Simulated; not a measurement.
**Geometry relaxation, with input and output: Zr4S8N (part 1 of 3)**

- system: Zr4S8N (slab, 13 atoms in the cell)
- method: DFT PBE+D3(BJ), scalar-relativistic, plane waves, PAW, PAW set soft_1, spin-polarised

The input holds or restrains some coordinates. Forces given for the steps count only the free coordinates.

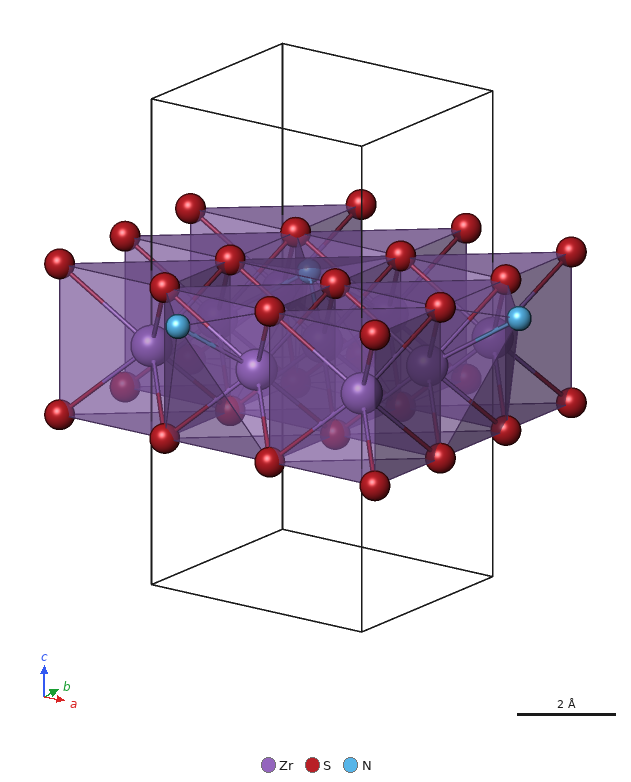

Figure 1. The input geometry (polyhedral view of the cell of the calculation, with the vacuum cut short, seen slightly off an axis; polyhedra are completed across the faces of the cell). An atom can appear more than once, as a periodic image.

## Input file
```yaml
crystal:
  lattice:
    - [7.0834461591, 1.0e-10, 0.0]
    - [-3.5417230796, 6.1344443201, 0.0]
    - [0.0, 0.0, 18.651411174]
  atoms:
    - { symbol: Zr, position: [0.0, 0.0, 0.2989428272] }
    - { symbol: Zr, position: [0.0, 0.5, 0.2989428272] }
    - { symbol: Zr, position: [0.5, 0.0, 0.2989428272] }
    - { symbol: Zr, position: [0.5, 0.5, 0.2989428272] }
    - { symbol: S, position: [0.1666666667, 0.3333333333, 0.38342467] }
    - { symbol: S, position: [0.1666666667, 0.8333333333, 0.38342467] }
    - { symbol: S, position: [0.6666666667, 0.3333333333, 0.38342467] }
    - { symbol: S, position: [0.6666666667, 0.8333333333, 0.38342467] }
    - { symbol: S, position: [0.1666666667, 0.3333333333, 0.2144609844] }
    - { symbol: S, position: [0.1666666667, 0.8333333333, 0.2144609844] }
    - { symbol: S, position: [0.6666666667, 0.3333333333, 0.2144609844] }
    - { symbol: S, position: [0.6666666667, 0.8333333333, 0.2144609844] }
    - { symbol: "N", position: [0.3333333333, 0.6666666667, 0.3590485054], spin: 3.0 }
basis:
  ecutwfc: 420
kpoints:
  mp_grid: { grid: [6, 6, 1] }
hamiltonian:
  xc: pbe
  pseudopotentials: { kind: paw, paw: { folder: soft_1 } }
  dispersion: d3bj
scf:
  occupations: { method: gaussian, width: 0.05 }
output:
  forces: true
  eigenvalues: true
  populations: true
magnetization:
  spin_polarized: true
relax:
  adjacent_minimum: "off"
  f_tol: 0.025
  max_steps: 16
  constraints:
    - { sites: [0, 1, 2, 3, 4, 5, 6, 7, 8, 9, 10, 11] }
    - { sites: [12], fix: xy }
efield:
  axis: 3
  dipole_correction: true
  ramp_width: 0.04
```

Machine: 4 threads of AMD EPYC (Zen 5), 32 GiB of memory available, shared host.

Launch command:
```bash
dft run input.yaml --threads 4 --pin off --max-ram 12288MiB --backend cpu --events-out ev --progress --plain --runs-dir out
```

## What the program printed
```
Engine: dft, x86_64-unknown-linux-gnu
Pseudopotentials: kind: paw
Pseudopotential: Zr, paw, valence charge 12, recommended cutoff 420 eV (normal), [file]
Pseudopotential: S, paw, valence charge 6, recommended cutoff 420 eV (normal), [file]
Pseudopotential: N, paw, valence charge 5, recommended cutoff 420 eV (normal), [file]
Functional definition: PBE
  parameter kappa = 0.804
  parameter beta = 0.06672455060314922
  exchange = pbe_x(kappa = kappa, mu = beta*pi^2/3)
  correlation = pbe_c(beta = beta)
Crystal: 13 atoms, lattice volume = 810.460 Å³
Basis set: ecut = 420 eV, 15849 PW (Γ), exchange–correlation on 96×96×250 points (8 copies of the dense FFT grid, shifted against one another)
Bands: 65, of which v1, the nominal top of the filled ones, is band 51 counted from 1 (50 counted from 0)
Symmetry: 6 space group operations
k-points: 7 of 36 (time reversal used)
Non-local potential: Zr, projectors of the file, l = 0: 3, l = 1: 2, l = 2: 2, l = 3: 1
Non-local potential: S, projectors of the file, l = 0: 2, l = 1: 2, l = 2: 1
Non-local potential: N, projectors of the file, l = 0: 2, l = 1: 2, l = 2: 1
PAW form: soft (Blöchl's): semilocal exchange-correlation on the pseudo side does not see the compensation charge
PAW one-centre angular grid: Zr, 590 points (default); XC on 64 Gauss nodes
PAW one-centre angular grid: S, 110 points (default); XC on 64 Gauss nodes
PAW one-centre angular grid: N, 110 points (default); XC on 64 Gauss nodes
Initial density: superposition of atomic densities (neutral atoms: chi_scale 0, normalization atom)
Starting moments: Σ|m| = 3 μB on 1 of 13 sites
Initial wavefunctions: pseudopotential atomic-orbital guess
Functional: x = pbe(κ = 0.804, μ = 0.2195149727645171), c = pbe(β = 0.06672455060314922)
SCF iter   1: F=—  HF=-24351.286723 eV  |F-HF|=—  |Δ(HF+E_count)|=         —  Δρ=2.16e-2 (↑1.80e-2 ↓2.16e-2)  dr2=9.83e0  dr2_m=1.55e0  M=1.505 μB ∫|m|=1.635 μB  β_m=0.60  ethr=3.10e-3  p=0.000 e·Å  D=1.45e-7 V/Å  ΔV_dip=-0.00 eV  dr2_dipole=1.39e-1  V_vac-E_F(+/−)=6.80/6.80 eV  ⟨swp⟩=8.9  Hψ=4832  notcnv=0  defer=14
Mixer restart at iter 1: flushing history
efield: sawtooth ramp at fractional position 0.7789 (placed from the atoms, in the widest stretch of the axis that holds none; the zero of the levels goes with the place), width 0.0400; the density the first Hamiltonian is built on has a dipole p = 0.000 e·Å; the dipole correction subtracts the counter field D = 1.45e-7 V/Å, which shifts the + side's vacuum level by -0.00 eV against the − side's; the planar-averaged density in the ramp window peaks in size at 2.2e-7 e/Å³
preconditioner: auto → LDOS  [metal: Δε(μ)=0.019 eV  Ē_g=8.272 eV  σ=0.050 eV  W_gap=0.21  n_scr=94 (ndim 8)  ℏωp=10.8 eV  f_vac=0.629  D(μ)=9.05/eV (n_scr^D=38)]
spin=Collinear: LDOS preconditioning applied to the charge; magnetization (m = ρ↑ − ρ↓) channel mixes plain (no charge-response kernel on spin).
SCF iter   2: F=—  HF=-24350.751890 eV  |F-HF|=—  |Δ(HF+E_count)|=   5.35e-1  Δρ=1.45e-2 (↑1.16e-2 ↓1.45e-2)  dr2=3.42e0  dr2_m=7.07e-1  M=1.023 μB ∫|m|=1.192 μB  β_m=0.55  ethr=3.10e-3  p=0.035 e·Å  D=7.78e-3 V/Å  ΔV_dip=-0.15 eV  dr2_dipole=3.32e-2  V_vac-E_F(+/−)=6.32/6.47 eV  ⟨swp⟩=2.5  Hψ=1564  notcnv=0  defer=129  κ⁻¹=1.0e0(r=1)
preconditioner: auto → Resta (q_TF=auto, 1.928 Å⁻¹)  ε∞=2.7  [insulator: Δε(μ)=0.106 eV  Ē_g=8.209 eV  σ=0.050 eV  W_gap=0.83  n_scr=94 (ndim 8)  ℏωp=10.8 eV  f_vac=0.633  D(μ)=2.15/eV (n_scr^D=4)  ε∞_Penn≈2.7  vacuum switching on, ρ_ref=4.9e-3 e/Å³]
spin=Collinear: Resta preconditioning applied to the charge; magnetization (m = ρ↑ − ρ↓) channel mixes plain (no charge-response kernel on spin).
density mixer auto → broyden: gapped, with many states about μ (density of states about μ 0.68 of a free-electron gas's, 94 screened modes)
SCF iter   3: F=—  HF=-24351.331556 eV  |F-HF|=—  |Δ(HF+E_count)|=   5.80e-1  Δρ=5.32e-3 (↑5.32e-3 ↓4.49e-3)  dr2=2.95e-1  dr2_m=5.89e-2  M=0.897 μB ∫|m|=0.983 μB  β_m=1.00  ethr=3.10e-3  p=0.068 e·Å  D=1.51e-2 V/Å  ΔV_dip=-0.28 eV  dr2_dipole=3.41e-3  V_vac-E_F(+/−)=5.82/6.10 eV  ⟨swp⟩=2.9  Hψ=1488  notcnv=0  defer=129  κ⁻¹=9.6e-2(r=2)
SCF iter   4: F=—  HF=-24352.191598 eV  |F-HF|=—  |Δ(HF+E_count)|=         —  Δρ=4.83e-3 (↑4.83e-3 ↓4.64e-3)  dr2=1.28e-1  dr2_m=1.11e-1  M=0.395 μB ∫|m|=0.568 μB  β_m=1.00  ethr=2.92e-4  p=0.089 e·Å  D=2.00e-2 V/Å  ΔV_dip=-0.37 eV  dr2_dipole=3.02e-4  V_vac-E_F(+/−)=5.76/6.13 eV  ⟨swp⟩=2.9  Hψ=1520  notcnv=0  defer=128  κ⁻¹=9.6e-2(r=2)
SCF iter   5: F=—  HF=-24351.727888 eV  |F-HF|=—  |Δ(HF+E_count)|=   4.64e-1  Δρ=2.41e-3 (↑2.41e-3 ↓1.34e-3)  dr2=2.10e-1  dr2_m=7.91e-3  M=0.582 μB ∫|m|=0.606 μB  β_m=0.30  ethr=4.95e-5  p=0.073 e·Å  D=1.64e-2 V/Å  ΔV_dip=-0.31 eV  dr2_dipole=3.39e-4  V_vac-E_F(+/−)=5.71/6.02 eV  ⟨swp⟩=3.0  Hψ=2134  notcnv=0  defer=128  κ⁻¹=9.6e-2(r=2)
SCF iter   6: F=—  HF=-24351.718480 eV  |F-HF|=—  |Δ(HF+E_count)|=   9.41e-3  Δρ=2.01e-3 (↑2.01e-3 ↓1.47e-3)  dr2=9.88e-3  dr2_m=2.11e-2  M=0.635 μB ∫|m|=0.660 μB  β_m=0.69  ethr=4.95e-5  p=0.084 e·Å  D=1.88e-2 V/Å  ΔV_dip=-0.35 eV  dr2_dipole=3.34e-4  V_vac-E_F(+/−)=5.70/6.05 eV  ⟨swp⟩=2.6  Hψ=1554  notcnv=0  defer=128  κ⁻¹=2.8e-3(r=3)
SCF iter   7: F=—  HF=-24351.718350 eV  |F-HF|=—  |Δ(HF+E_count)|=   1.30e-4  Δρ=9.46e-4 (↑7.95e-4 ↓9.46e-4)  dr2=3.97e-3  dr2_m=5.07e-3  M=0.788 μB ∫|m|=0.808 μB  β_m=1.00  ethr=9.78e-6  p=0.076 e·Å  D=1.69e-2 V/Å  ΔV_dip=-0.32 eV  dr2_dipole=5.23e-4  V_vac-E_F(+/−)=5.73/6.04 eV  ⟨swp⟩=2.9  Hψ=1633  notcnv=0  defer=127  κ⁻¹=2.7e-3(r=4)
SCF iter   8: F=—  HF=-24351.713774 eV  |F-HF|=—  |Δ(HF+E_count)|=   4.58e-3  Δρ=4.14e-4 (↑2.10e-4 ↓4.14e-4)  dr2=1.69e-3  dr2_m=4.92e-4  M=0.854 μB ∫|m|=0.881 μB  β_m=1.00  ethr=3.93e-6  p=0.081 e·Å  D=1.80e-2 V/Å  ΔV_dip=-0.34 eV  dr2_dipole=6.98e-6  V_vac-E_F(+/−)=5.72/6.05 eV  ⟨swp⟩=2.1  Hψ=1400  notcnv=0  defer=127  κ⁻¹=3.0e-4(r=5)
SCF iter   9: F=—  HF=-24351.712858 eV  |F-HF|=—  |Δ(HF+E_count)|=   9.16e-4  Δρ=1.03e-4 (↑7.79e-5 ↓1.03e-4)  dr2=1.32e-4  dr2_m=3.05e-5  M=0.866 μB ∫|m|=0.897 μB  β_m=1.00  ethr=1.68e-6  p=0.081 e·Å  D=1.81e-2 V/Å  ΔV_dip=-0.34 eV  dr2_dipole=4.74e-6  V_vac-E_F(+/−)=5.72/6.06 eV  ⟨swp⟩=2.1  Hψ=1398  notcnv=0  defer=127  κ⁻¹=6.8e-5(r=6)
SCF iter  10: F=—  HF=-24351.712300 eV  |F-HF|=—  |Δ(HF+E_count)|=   5.58e-4  Δρ=4.26e-5 (↑4.26e-5 ↓3.49e-5)  dr2=2.91e-5  dr2_m=3.32e-6  M=0.869 μB ∫|m|=0.904 μB  β_m=1.00  ethr=1.31e-7  p=0.081 e·Å  D=1.82e-2 V/Å  ΔV_dip=-0.34 eV  dr2_dipole=1.90e-7  V_vac-E_F(+/−)=5.72/6.06 eV  ⟨swp⟩=2.9  Hψ=1604  notcnv=0  defer=127  κ⁻¹=9.3e-7(r=7)
SCF iter  11: F=—  HF=-24351.712102 eV  |F-HF|=—  |Δ(HF+E_count)|=   1.98e-4  Δρ=1.59e-5 (↑1.59e-5 ↓1.48e-5)  dr2=6.30e-6  dr2_m=1.66e-7  M=0.865 μB ∫|m|=0.901 μB  β_m=1.00  ethr=2.88e-8  p=0.082 e·Å  D=1.82e-2 V/Å  ΔV_dip=-0.34 eV  dr2_dipole=1.13e-7  V_vac-E_F(+/−)=5.72/6.06 eV  ⟨swp⟩=2.6  Hψ=1624  notcnv=0  defer=127  κ⁻¹=1.8e-7(r=8)
SCF iter  12: F=—  HF=-24351.712106 eV  |F-HF|=—  |Δ(HF+E_count)|=   3.77e-6  Δρ=7.74e-6 (↑7.06e-6 ↓7.74e-6)  dr2=1.42e-6  dr2_m=1.19e-7  M=0.864 μB ∫|m|=0.900 μB  β_m=1.00  ethr=6.23e-9  p=0.082 e·Å  D=1.83e-2 V/Å  ΔV_dip=-0.34 eV  dr2_dipole=1.48e-8  V_vac-E_F(+/−)=5.72/6.06 eV  ⟨swp⟩=2.2  Hψ=1479  notcnv=0  defer=127  κ⁻¹=2.1e-7(r=8)
SCF iter  13: F=—  HF=-24351.712095 eV  |F-HF|=—  |Δ(HF+E_count)|=   1.03e-5  Δρ=9.84e-6 (↑6.49e-6 ↓9.84e-6)  dr2=4.84e-7  dr2_m=4.22e-7  M=0.864 μB ∫|m|=0.900 μB  β_m=1.00  ethr=1.40e-9  p=0.082 e·Å  D=1.83e-2 V/Å  ΔV_dip=-0.34 eV  dr2_dipole=1.44e-8  V_vac-E_F(+/−)=5.72/6.06 eV  ⟨swp⟩=13.2  Hψ=4838  notcnv=0  κ⁻¹=9.7e-7(r=8)
SCF iter  14: F=—  HF=-24351.712097 eV  |F-HF|=—  |Δ(HF+E_count)|=   1.43e-6  Δρ=4.40e-6 (↑4.40e-6 ↓3.68e-6)  dr2=1.16e-7  dr2_m=9.68e-8  M=0.864 μB ∫|m|=0.900 μB  β_m=1.00  ethr=4.79e-10  p=0.082 e·Å  D=1.82e-2 V/Å  ΔV_dip=-0.34 eV  dr2_dipole=6.34e-9  V_vac-E_F(+/−)=5.72/6.06 eV  ⟨swp⟩=3.1  Hψ=2175  notcnv=0  κ⁻¹=1.0e-6(r=8)
SCF iter  15: F=-24351.712097 eV  HF=-24351.712097 eV  |F-HF|=1.84e-8  |Δ(HF+E_count)|=   5.27e-7  Δρ=1.58e-6 (↑1.58e-6 ↓8.58e-7)  dr2=2.83e-8  dr2_m=5.97e-9  M=0.864 μB ∫|m|=0.900 μB  ethr=1.15e-10  p=0.082 e·Å  D=1.82e-2 V/Å  ΔV_dip=-0.34 eV  dr2_dipole=5.14e-10  V_vac-E_F(+/−)=5.72/6.06 eV  ⟨swp⟩=3.9  Hψ=2485  notcnv=0
SCF 1 converged in 15 iterations: F = -24351.712097 eV  dr2 = 2.83e-8
  greatest PAW one-centre occupation: 0.997 electrons in one spin orbital (limit 2), on the Zr atom at site 3 (counted from 0), in its partial waves of l = 0
relax step   1: F+E_penalty+E_count = -24351.71209745 eV  Δ(F+E_penalty+E_count) = +0.000e0 eV  max|allowed force component| = 6.831e-1 eV/Å  Δτ_max = 0.0000 Å  (15 SCF iters, dr2 threshold 1.56e-5 eV, accepted)
Initial density: handed on by an earlier stage of this run
Starting moments: Σ|m| = 3 μB on 1 of 13 sites; this step starts from the density that it was given
Initial wavefunctions: those handed on with the density
iter 1 solved again at ethr=3.74e-5 eV; its pass at ethr=3.10e-3 eV (dr2=3.77e-2 eV) is discarded
```

Cost: the PBE+D3(BJ) relaxation behind this (13 atoms in its input) took 40 s on 4 threads of AMD EPYC 9R45 (Zen 5). The machine was shared, so the time is rough. The program was a development build.
